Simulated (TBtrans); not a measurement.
# Conductance against thickness: layers of Au in Rh(111), on the host's sites

Runs of layers of Au in Rh(111), on the host's sites, by PBEsol in SIESTA and TBtrans, DZP basis; each point is a run of its own. The atoms stand where they were built, without relaxation. Spin–orbit coupling is left out. Both spins are treated alike.

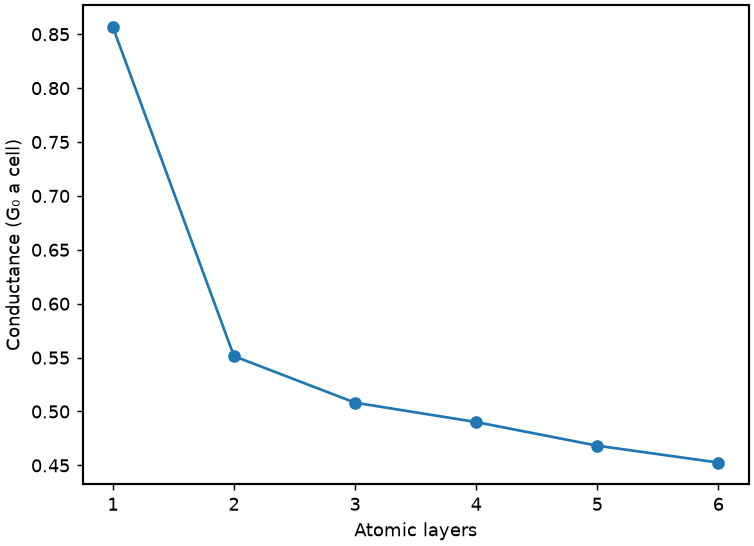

With one layer the conductance is 0.857 G₀ a cell, with six it is 0.453. In the plane the film is squeezed or stretched to the host's lattice.

| Atomic layers | Conductance (G₀ a cell) |
| --- | --- |
| 1 | 0.857 |
| 2 | 0.551 |
| 3 | 0.508 |
| 4 | 0.490 |
| 5 | 0.468 |
| 6 | 0.453 |

Unless a measurement is named, the values are calculated.

Measured cost of this study's runs, whether or not they are used above (TBtrans, transmission, PBEsol, k-mesh 10×10×2, basis DZP, transverse mesh 18×18), all on 4 MPI ranks of Arm Neoverse V1, shared host:

| formula | atoms | wall time |
| --- | --- | --- |
| Rh14Au | 15 | 57 s |
| Rh13Au2 | 15 | 55 s |
| Rh4Au | 15 | 55 s |
| Rh7Au2 | 18 | 57 s |
| Rh13Au5 | 18 | 57 s |
| Rh2Au | 18 | 58 s |

Each time is that of one step. Some steps read the files of earlier runs, which need not all be listed here.
